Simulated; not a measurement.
C2H6AlCl···CH4

Input

```
crystal:
  periodic: [false, false, false]
  atoms:
    - {symbol: Al, position_ang: [0.487723, -0.741791, -0.558102]}
    - {symbol: Cl, position_ang: [2.226791, -0.198423, -1.646908]}
    - {symbol: C, position_ang: [0.778486, -1.467153, 1.221406]}
    - {symbol: C, position_ang: [-1.189308, -0.697988, -1.539535]}
    - {symbol: H, position_ang: [0.779312, 1.763015, -0.057025]}
    - {symbol: C, position_ang: [-0.054609, 2.009199, 0.606916]}
    - {symbol: H, position_ang: [1.183062, -2.482747, 1.154020]}
    - {symbol: H, position_ang: [-0.142692, -1.519821, 1.807836]}
    - {symbol: H, position_ang: [1.507979, -0.873723, 1.779031]}
    - {symbol: H, position_ang: [-1.234633, -1.532730, -2.247293]}
    - {symbol: H, position_ang: [-2.060886, -0.776443, -0.884149]}
    - {symbol: H, position_ang: [-1.282378, 0.218998, -2.127662]}
    - {symbol: H, position_ang: [-0.646722, 2.793711, 0.138083]}
    - {symbol: H, position_ang: [-0.703238, 1.150879, 0.796763]}
    - {symbol: H, position_ang: [0.351114, 2.355013, 1.556421]}
basis:
  gaussian: {orbitals: def2-TZVPP}
hamiltonian: {xc: pbe0, dispersion: d4}
output: {orbitals: {seedname: orbitals}}
```

Run with:

```sh
dft run in.yaml --threads 8 --pin off --events-out ev --progress --plain --max-ram 19148MiB
```

The reactant side of a reaction path; geometry: PBE0-D4/def2-TZVP.

Level of theory: RKS PBE0-D4/def2-TZVPP.

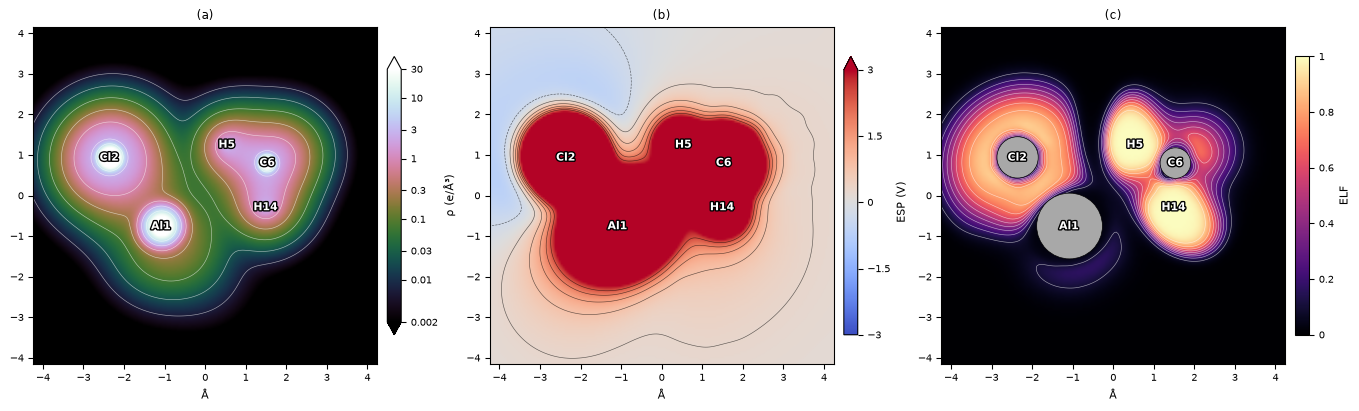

Figure 1. (a) electron density; (b) electrostatic potential; (c) electron localisation function on the plane of atoms H5, C6 and H14. Grey discs cover the atomic cores in the ELF map.

What do the fields say about this system?

The plane passes through Al, Cl, H and C nuclei. Al1···H5 (2.57 Å): the density falls to about 0.07 e/Å³ on the way; the ELF climbs to about 1 towards the hydrogen. Al–Cl (2.12 Å): ρ at the midpoint is about 0.7 e/Å³; the ELF peaks at about 0.85 in the valence shell of Cl, 0.9 Å from its nucleus, and is about 0.80 at the midpoint. C–H (1.09 Å): ρ is about 2 e/Å³ halfway; the ELF climbs to about 1 towards the hydrogen; a covalent bond by its length. The ELF also peaks beside Cl2, away from the bonds: lone-pair regions. Outside the dense part of the complex the potential is most negative (−0.7 V) near Cl2.

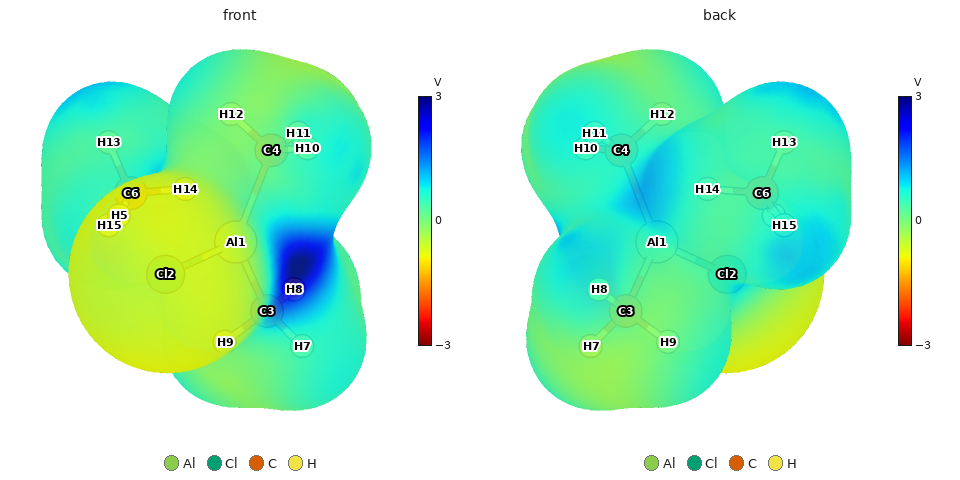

Figure 2. The electrostatic potential painted on the density surface at 0.002 e/bohr³, seen from the front and from behind; the colour scale runs from red (negative) to blue (positive).

Which sites attract a positive test charge, and which a negative one?

A positive charge is drawn to the negative regions and a negative charge to the positive ones. The most negative region (about −0.8 V) lies over Cl2, the most positive (about +2.7 V) over Al1.

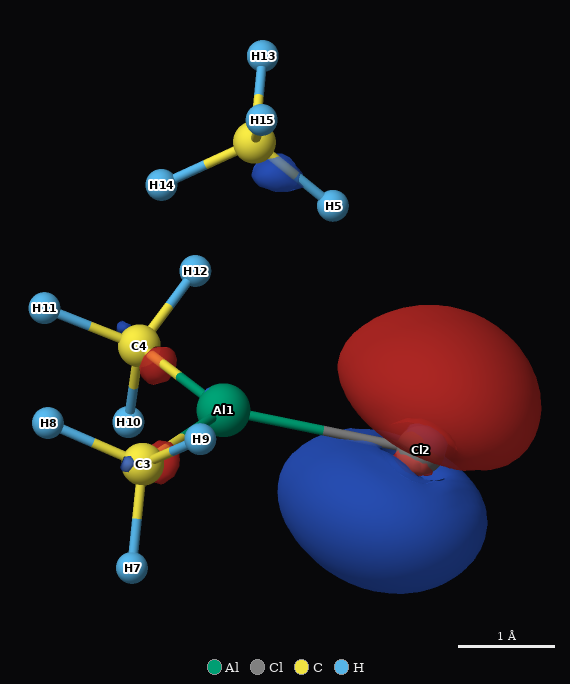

Figure 3. The HOMO−1 at ±0.15 Å⁻³ᐟ² (red and blue are the two phases), seen at an oblique angle.

Describe this orbital and give its energy.

By Hirshfeld shares it lies mainly on Cl2 (about 80 %) and Al1 (about 10 %); largely a lone pair of Cl2. Its energy is −8.91 eV.

Timing: the PBE0-D4/def2-TZVPP run behind this (15 atoms in its input) needed 2.3 s on 8 threads of AMD EPYC 7B13. The host was shared, and the program was a development build.
